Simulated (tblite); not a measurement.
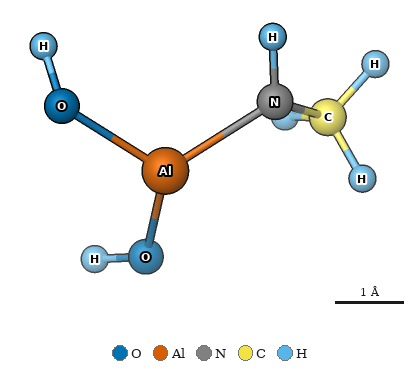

Figure 1. The input geometry (ball-and-stick view, seen at a tilt). Sticks mark near contacts. Bond lengths as drawn: Al–N 1.92 Å, Al–O 1.86 to 1.88 Å, C–H 1.03 to 1.06 Å, C–N 1.44 Å, H–N 1.02 Å and H–O 0.98 Å.

# CH$_{6}$AlNO$_{2}$: geometry relaxation (part 1 of 2)

System: CH$_{6}$AlNO$_{2}$, SMILES C[NH][Al]([OH])[OH].
Method: GFN2-xTB geometry optimisation, gas phase (tblite 0.8.0).

## The program's output
```
step      E/eV     max force
  0    -473.19528    3.130
  1    -473.66976    2.689
  2    -474.23510    1.183
  3    -474.31276    1.049
  4    -474.43380    0.552
  5    -474.45129    0.426
  6    -474.47103    0.368
  7    -474.49237    0.724
  8    -474.52196    0.786
  9    -474.55396    0.636
 10    -474.59845    0.689
 11    -474.66031    0.801
 12    -474.72375    0.734
 13    -474.76717    0.599
 14    -474.75603    1.169
 15    -474.79944    0.448
 16    -474.80965    0.279
 17    -474.82284    0.220
 18    -474.84008    0.240
 19    -474.84474    0.233
 20    -474.84989    0.245
 21    -474.85657    0.227
 22    -474.86332    0.188
 23    -474.86429    0.192
 24    -474.86646    0.217
 25    -474.86741    0.156
 26    -474.86812    0.081
 27    -474.87000    0.102
 28    -474.87157    0.136
 29    -474.87297    0.128
 30    -474.87424    0.127
 31    -474.87572    0.107
 32    -474.87755    0.126
 33    -474.87887    0.118
 34    -474.87957    0.086
 35    -474.88013    0.088
 36    -474.88080    0.090
 37    -474.88214    0.114
 38    -474.88370    0.121
 39    -474.88519    0.115
 40    -474.88649    0.112
 41    -474.88802    0.171
 42    -474.89021    0.212
 43    -474.89315    0.199
 44    -474.89612    0.219
 45    -474.89776    0.290
 46    -474.90151    0.259
 47    -474.90636    0.212
 48    -474.92079    0.382
 49    -474.91884    0.407
 50    -474.92795    0.125
 51    -474.93070    0.247
 52    -474.93385    0.199
 53    -474.94087    0.241
 54    -474.94456    0.137
 55    -474.94594    0.262
 56    -474.94873    0.144
 57    -474.94998    0.091
 58    -474.95190    0.107
 59    -474.95300    0.098
 60    -474.95532    0.113
 61    -474.95652    0.092
 62    -474.95778    0.114
 63    -474.95857    0.083
 64    -474.95862    0.096
 65    -474.95938    0.100
 66    -474.95970    0.052
 67    -474.96018    0.071
 68    -474.96131    0.109
 69    -474.96174    0.075
 70    -474.96215    0.052
 71    -474.96238    0.052
 72    -474.96269    0.067
 73    -474.96306    0.082
 74    -474.96349    0.064
 75    -474.96385    0.038
 76    -474.96405    0.028
 77    -474.96416    0.027
 78    -474.96428    0.031
 79    -474.96443    0.033
 80    -474.96463    0.035
 81    -474.96485    0.036
 82    -474.96509    0.044
 83    -474.96536    0.043
 84    -474.96561    0.045
 85    -474.96580    0.049
 86    -474.96592    0.022
 87    -474.96598    0.020
 88    -474.96604    0.022
 89    -474.96611    0.023
 90    -474.96618    0.026
 91    -474.96627    0.027
 92    -474.96640    0.029
 93    -474.96657    0.039
 94    -474.96671    0.049
 95    -474.96682    0.040
 96    -474.96688    0.018
 97    -474.96689    0.008
 98    -474.96690    0.008
 99    -474.96691    0.008
100    -474.96692    0.008
101    -474.96693    0.006
```

## Trajectory as extended XYZ (Å, eV, eV/Å), 27 frames, from step=0 to step=101
```
11
Properties=species:S:1:pos:R:3:forces:R:3 step=0 energy=-473.19528
O     1.1791    2.2760    0.2364   -0.8100  -1.7130  -0.6860
Al    1.0472    0.4265   -0.0566   -2.4920   1.4540   1.2140
O     0.4506   -0.5648    1.3946    0.5270   1.5970  -1.2470
N     0.3526   -0.1084   -1.7645    1.9590   1.0360   1.2890
C    -0.6489   -1.1438   -1.7472    0.5160   1.0280  -0.9400
H     0.4942    2.9423    0.0036    1.1180  -1.0490   0.2770
H    -0.0480   -0.2297    2.1663    0.7880  -0.3730  -0.9400
H     0.2352    0.6327   -2.4520   -0.1040  -0.3320   0.2610
H    -1.1310   -1.1647   -2.6881   -0.5780  -0.1290  -1.1640
H    -0.1997   -2.0688   -1.5766    0.6920  -1.5380   0.4270
H    -1.3498   -0.9229   -1.0193   -1.6170   0.0180   1.5090
11
Properties=species:S:1:pos:R:3:forces:R:3 step=4 energy=-474.43380
O     1.1290    2.1376    0.1981    0.1960   0.1490   0.1470
Al    0.8072    0.5321   -0.0141   -0.3030  -0.0740  -0.4560
O     0.4940   -0.4298    1.2917    0.0140  -0.1810  -0.0650
N     0.4090   -0.0779   -1.6718   -0.2770  -0.0840   0.0890
C    -0.6270   -1.1178   -1.7477   -0.0640   0.1140   0.0990
H     0.5859    2.8829    0.0180    0.0700   0.4890  -0.1060
H     0.0266   -0.2703    2.0958    0.0500  -0.1500   0.3410
H     0.2600    0.6054   -2.4012    0.2060   0.0370   0.0110
H    -1.1195   -1.1514   -2.7164    0.1300   0.1150  -0.1690
H    -0.1881   -2.0881   -1.5617    0.1530  -0.2470   0.0860
H    -1.3955   -0.9486   -0.9945   -0.1740  -0.1660   0.0230
11
Properties=species:S:1:pos:R:3:forces:R:3 step=8 energy=-474.52196
O     1.1288    2.1578    0.2113   -0.3230   0.2170  -0.0980
Al    0.7049    0.5648   -0.0429    0.2660   0.2720   0.6880
O     0.4840   -0.4260    1.2712   -0.2920   0.0710   0.1650
N     0.3560   -0.0826   -1.6541    0.0300   0.1520   0.0430
C    -0.6461   -1.1372   -1.7410   -0.0580  -0.1860  -0.1650
H     0.6528    2.9549    0.0035    0.3710  -0.0010   0.0150
H     0.0789   -0.3235    2.1284    0.2850  -0.1830  -0.1390
H     0.3133    0.6017   -2.3949   -0.0620  -0.1800  -0.2140
H    -1.0802   -1.1270   -2.7416   -0.0820  -0.2290   0.0630
H    -0.1700   -2.1101   -1.5478   -0.1800   0.2440  -0.1130
H    -1.4407   -0.9984   -0.9955    0.0460  -0.1770  -0.2450
11
Properties=species:S:1:pos:R:3:forces:R:3 step=12 energy=-474.72375
O     1.0552    2.2671    0.2273   -0.1840   0.0320   0.0400
Al    0.5773    0.6889    0.0509   -0.0160  -0.2750  -0.5830
O     0.3802   -0.4175    1.2672   -0.0620   0.2530   0.1540
N     0.2357   -0.0281   -1.5818   -0.4010   0.1000   0.2200
C    -0.6818   -1.1826   -1.7719    0.3330   0.6250   0.1910
H     0.8934    3.1634   -0.0357    0.1720  -0.0960   0.0230
H     0.2610   -0.4957    2.2051    0.0740  -0.1000  -0.0330
H     0.4011    0.5131   -2.4351   -0.1700  -0.4740   0.4690
H    -1.0375   -1.1600   -2.7988   -0.1240  -0.2310   0.0330
H    -0.1697   -2.1183   -1.5562    0.1700  -0.0570  -0.2110
H    -1.5333   -1.1560   -1.0743    0.2070   0.2220  -0.3030
11
Properties=species:S:1:pos:R:3:forces:R:3 step=16 energy=-474.80965
O     1.0090    2.2932    0.2293   -0.1180   0.0540  -0.0240
Al    0.5293    0.7165    0.0518    0.0830  -0.0190   0.0190
O     0.3453   -0.3784    1.2778   -0.0120   0.1800   0.2130
N     0.1654   -0.0009   -1.5417   -0.2510   0.0360  -0.0810
C    -0.6727   -1.1703   -1.7747   -0.0760  -0.1650  -0.0450
H     0.9877    3.2028   -0.0418    0.0890  -0.2230   0.0520
H     0.3284   -0.5571    2.2105    0.0240  -0.0090  -0.1510
H     0.4178    0.4486   -2.4085    0.0730   0.0010   0.0570
H    -1.0286   -1.1867   -2.8036   -0.0070   0.0080  -0.0750
H    -0.1558   -2.1102   -1.5793    0.2670  -0.0440  -0.0620
H    -1.5441   -1.1833   -1.1234   -0.0730   0.1820   0.0990
11
Properties=species:S:1:pos:R:3:forces:R:3 step=20 energy=-474.84989
O     0.9575    2.3131    0.2304    0.0280  -0.0100  -0.0260
Al    0.4962    0.7368    0.0578   -0.0710  -0.0120  -0.0390
O     0.3201   -0.3123    1.3127    0.0360   0.0080   0.1170
N     0.0575    0.0333   -1.5284    0.0230   0.1070  -0.1300
C    -0.6850   -1.1922   -1.7855   -0.0210   0.0890  -0.0460
H     1.0805    3.2106   -0.0423    0.0080  -0.0890   0.0060
H     0.3861   -0.6119    2.2072   -0.0220   0.0160   0.0040
H     0.4554    0.3994   -2.3792    0.1010   0.0550   0.0160
H    -1.0205   -1.2076   -2.8234   -0.0420  -0.0200  -0.0350
H    -0.1012   -2.1027   -1.6065   -0.0450   0.0890   0.0610
H    -1.5649   -1.1923   -1.1464    0.0050  -0.2340   0.0720
11
Properties=species:S:1:pos:R:3:forces:R:3 step=24 energy=-474.86646
O     0.9328    2.3111    0.2233    0.0480  -0.0410  -0.0020
Al    0.4441    0.7469    0.0563   -0.0150  -0.0720   0.0280
O     0.3184   -0.2576    1.3528   -0.0260   0.0520  -0.2090
N    -0.0117    0.0759   -1.5480   -0.1200  -0.0160   0.1690
C    -0.6970   -1.1846   -1.7995    0.0330  -0.0270  -0.0070
H     1.1424    3.1913   -0.0413   -0.0070   0.0640  -0.0380
H     0.4175   -0.6421    2.2055   -0.0150  -0.0500   0.2060
H     0.5070    0.3826   -2.3541    0.0770   0.0310  -0.1150
H    -1.0253   -1.2247   -2.8404   -0.0860   0.0110   0.0200
H    -0.0782   -2.0680   -1.6097    0.0780   0.0220  -0.0150
H    -1.5684   -1.2565   -1.1485    0.0330   0.0260  -0.0360
11
Properties=species:S:1:pos:R:3:forces:R:3 step=28 energy=-474.87157
O     0.9498    2.2998    0.2191    0.0590   0.1030  -0.0350
Al    0.4514    0.7370    0.0559   -0.0030   0.0020   0.0330
O     0.3185   -0.2726    1.3474   -0.0020  -0.0630   0.0620
N    -0.0128    0.0787   -1.5486    0.0210   0.0540  -0.1040
C    -0.6918   -1.1851   -1.8013   -0.0270   0.0300   0.0320
H     1.1267    3.1903   -0.0477   -0.0260  -0.1050   0.0100
H     0.4000   -0.6302    2.2197   -0.0320   0.0550  -0.0480
H     0.5098    0.3922   -2.3584   -0.0660  -0.0640   0.1000
H    -1.0472   -1.2188   -2.8343    0.0370  -0.0290   0.0150
H    -0.0636   -2.0623   -1.6096    0.0050   0.0340  -0.1000
H    -1.5592   -1.2547   -1.1457    0.0340  -0.0170   0.0360
11
Properties=species:S:1:pos:R:3:forces:R:3 step=32 energy=-474.87755
O     0.9803    2.2770    0.2089   -0.0030  -0.0830   0.0500
Al    0.4554    0.7207    0.0582   -0.0280   0.0380   0.0140
O     0.3185   -0.2895    1.3528   -0.0170   0.0140  -0.0910
N    -0.0381    0.1041   -1.5601   -0.0400  -0.0290   0.1160
C    -0.6899   -1.1746   -1.8036    0.0000  -0.0170  -0.0010
H     1.1106    3.1701   -0.0617    0.0330   0.0800  -0.0450
H     0.3661   -0.6043    2.2422   -0.0060   0.0080   0.0280
H     0.5191    0.3937   -2.3506    0.0260   0.0020  -0.0610
H    -1.0764   -1.2215   -2.8246    0.0360   0.0420  -0.0270
H    -0.0303   -2.0330   -1.6407   -0.0090  -0.0210  -0.0610
H    -1.5337   -1.2684   -1.1241    0.0080  -0.0340   0.0780
11
Properties=species:S:1:pos:R:3:forces:R:3 step=36 energy=-474.88080
O     0.9931    2.2761    0.2119   -0.0080   0.0890   0.0130
Al    0.4463    0.7273    0.0632    0.0290  -0.0040  -0.0170
O     0.3138   -0.3016    1.3433   -0.0300  -0.0020   0.0500
N    -0.0422    0.1046   -1.5519    0.0340  -0.0120  -0.0610
C    -0.6910   -1.1747   -1.8007    0.0120  -0.0130  -0.0100
H     1.1116    3.1707   -0.0707    0.0180  -0.0700   0.0060
H     0.3579   -0.5930    2.2430   -0.0080   0.0310  -0.0580
H     0.5167    0.3890   -2.3478   -0.0430  -0.0040   0.0750
H    -1.0739   -1.2119   -2.8241   -0.0580   0.0490   0.0270
H    -0.0258   -2.0326   -1.6618    0.0170  -0.0230   0.0000
H    -1.5249   -1.2798   -1.1079    0.0370  -0.0400  -0.0240
11
Properties=species:S:1:pos:R:3:forces:R:3 step=40 energy=-474.88649
O     1.0123    2.2752    0.2283   -0.0400  -0.0320   0.0130
Al    0.4430    0.7328    0.0672   -0.0130  -0.0190  -0.0090
O     0.2885   -0.3093    1.3348   -0.0200   0.0460   0.0070
N    -0.0632    0.1103   -1.5429    0.0660  -0.0470   0.0300
C    -0.6843   -1.1787   -1.8057   -0.0170  -0.0120   0.0310
H     1.1294    3.1536   -0.0977    0.0370   0.0210  -0.0100
H     0.3310   -0.5584    2.2455   -0.0010  -0.0120   0.0430
H     0.5145    0.3839   -2.3250    0.0320   0.0820  -0.0660
H    -1.1149   -1.1762   -2.8120   -0.0140  -0.0610   0.0560
H     0.0058   -2.0251   -1.7142    0.0070   0.0350  -0.1060
H    -1.4805   -1.3340   -1.0819   -0.0390  -0.0010   0.0110
11
Properties=species:S:1:pos:R:3:forces:R:3 step=44 energy=-474.89612
O     1.0336    2.2657    0.2581   -0.0200  -0.0450  -0.0340
Al    0.4536    0.7264    0.0755   -0.1010   0.0210   0.0430
O     0.2361   -0.3114    1.3360    0.0060   0.0650  -0.0490
N    -0.0513    0.1012   -1.5255   -0.0120  -0.0240   0.0170
C    -0.6730   -1.1837   -1.8051    0.0230  -0.0040  -0.0890
H     1.1602    3.1103   -0.1459    0.0490   0.0350   0.0140
H     0.2667   -0.4857    2.2616    0.0010  -0.0670   0.2090
H     0.5043    0.4104   -2.3106   -0.0250   0.0180  -0.1250
H    -1.2074   -1.1429   -2.7580   -0.0200   0.0380  -0.0550
H     0.0582   -1.9950   -1.8594   -0.0390  -0.0860   0.0030
H    -1.3995   -1.4210   -1.0301    0.1390   0.0490   0.0670
11
Properties=species:S:1:pos:R:3:forces:R:3 step=48 energy=-474.92079
O     0.9970    2.2722    0.2774    0.1350   0.2700  -0.2340
Al    0.3922    0.7443    0.0926    0.0050  -0.1810   0.0210
O     0.1564   -0.2362    1.3957   -0.0140  -0.0600   0.2990
N    -0.0113    0.0662   -1.5190   -0.0070   0.0000  -0.0700
C    -0.6508   -1.2019   -1.8346    0.0080  -0.1250  -0.0640
H     1.2834    3.0563   -0.1784   -0.0990  -0.1860   0.1680
H     0.2280   -0.4530    2.3200   -0.0590   0.0810  -0.2950
H     0.4709    0.4472   -2.3259   -0.1000  -0.0450   0.0550
H    -1.3291   -1.0995   -2.7013    0.2000   0.0040   0.2650
H     0.0826   -1.9958   -2.0586   -0.1790   0.1770  -0.0120
H    -1.2376   -1.5254   -0.9715    0.1090   0.0660  -0.1320
```

Cost: the GFN2-xTB geometry optimisation behind this (11 atoms in its input) took 0.92 s on one thread of Arm Neoverse V1. The host was shared with other jobs, which can slow a run.
